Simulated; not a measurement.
# N2H4 (hydrazine) at BHLYP/STO-3G

Aim: the electronic atomisation energy of N2H4 (hydrazine) at BHLYP/STO-3G, from 3 runs. 

Program for the calculation: unnamed code.

30 further runs of the same task are left out: 30 set aside as unsound or not needed.

**1. The molecule**

N2H4 has 6 atoms, charge 0, and is taken as a singlet. As SMILES, `NN`. Geometry: relaxed at PBE0-D4/def2-TZVP. This is one conformer, not always the lowest.

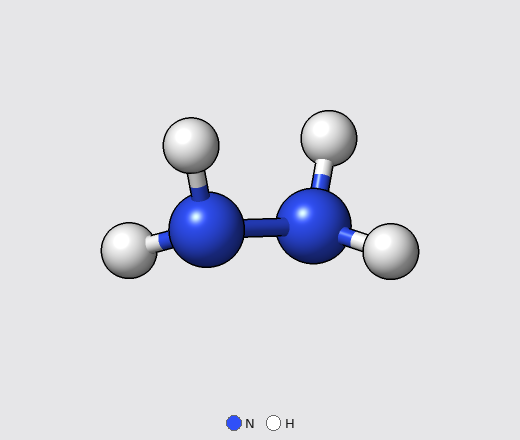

Viewed from a chosen angle; nitrogen blue, hydrogen white.

**2. A single-point energy at BHLYP/STO-3G**

Input file job.yaml:

```yaml
crystal:
  periodic: [false, false, false]
  atoms:
    - {symbol: "N", position_ang: [-0.135100, -0.701700, 0.195900]}
    - {symbol: N, position_ang: [0.447300, 0.583800, 0.089900]}
    - {symbol: H, position_ang: [-1.076200, -0.737600, -0.180500]}
    - {symbol: H, position_ang: [0.438700, -1.352200, -0.322700]}
    - {symbol: H, position_ang: [0.103900, 1.104700, -0.709700]}
    - {symbol: H, position_ang: [0.221500, 1.102900, 0.927100]}
basis:
  gaussian: {orbitals: STO-3G}
hamiltonian: {xc: {name: BHLYP}}
accuracy: high
```

Command:

```
$ dft run job.yaml --threads 1 --pin off --max-ram 2610MiB --events-out events.jsonl --progress --plain --runs-dir runs
```

What it wrote:

```text
Warning: RAYON_NUM_THREADS=1 ignored (pool sized by the plan → 1); use --threads N
Functional definition: BHLYP
  name "BHLYP"
  parameter a = 0.5
  exchange = (1 - a)*b88_x + a*exact_x
  correlation = lyp_c
231 factors; integrals over basis functions are off by at most 1.3e-8 eV
mean field evaluation 1: about -3001.4661 eV, gradient 1.0e1 eV
mean field evaluation 2: about -3001.8199 eV, gradient 3.6e0 eV
mean field evaluation 4: about -3001.8650 eV, gradient 5.6e-2 eV
mean field evaluation 8: about -3001.9074 eV, gradient 1.2e-4 eV
mean field -3001.90740355 eV, -110.3180623146 hartree, gradient 6.4e-8 eV, S^2 0.000000; 0 other end points of the search recorded, 0 dependent functions left out
reference -3001.90742142 eV, -110.3180629713 hartree; 9, 9 occupied and 5, 5 virtual orbitals, 231 factors
Total energy: -3001.90742142 eV, -110.3180629713 hartree
```

Run time: 0.4 s. Hardware: 1 thread of Intel Xeon 6975P-C (Granite Rapids), shared host.

**3. The H atom**

Input file in.yaml:

```yaml
crystal:
  periodic: [false, false, false]
  atoms:
    - {symbol: H, position_ang: [0.000000, 0.000000, 0.000000]}
basis:
  gaussian:
    orbitals: STO-3G
magnetization:
  spin_polarized: true
  initial_magnetization: 1
hamiltonian:
  xc: {name: BHLYP}
accuracy: high
```

Run the same way, it converges to -0.46466 Eh (log not shown).

**4. The N atom, same level**

Input file run.yaml:

```yaml
crystal:
  periodic: [false, false, false]
  atoms:
    - {symbol: "N", position_ang: [0.000000, 0.000000, 0.000000]}
basis:
  gaussian:
    orbitals: STO-3G
hamiltonian:
  xc: {name: BHLYP}
accuracy: high
magnetization:
  spin_polarized: true
  initial_magnetization: 3
```

Run the same way, it converges to -53.88610 Eh (log not shown).

**5. What came out**

Level: BHLYP/STO-3G.

```
                     quantity          value
       molecule: total energy  -110.31806 Eh
         H atom: total energy    -0.46466 Eh
                 H atom: ⟨S²⟩          0.750
         N atom: total energy   -53.88610 Eh
                 N atom: ⟨S²⟩          3.750
electronic atomisation energy      18.700 eV
```

**Reading.** Taking the molecule apart into free atoms costs 18.70 eV (1804 kJ/mol), before zero-point energy and without spin-orbit coupling. In a minimal basis such a difference can be off by several eV, whatever the method.
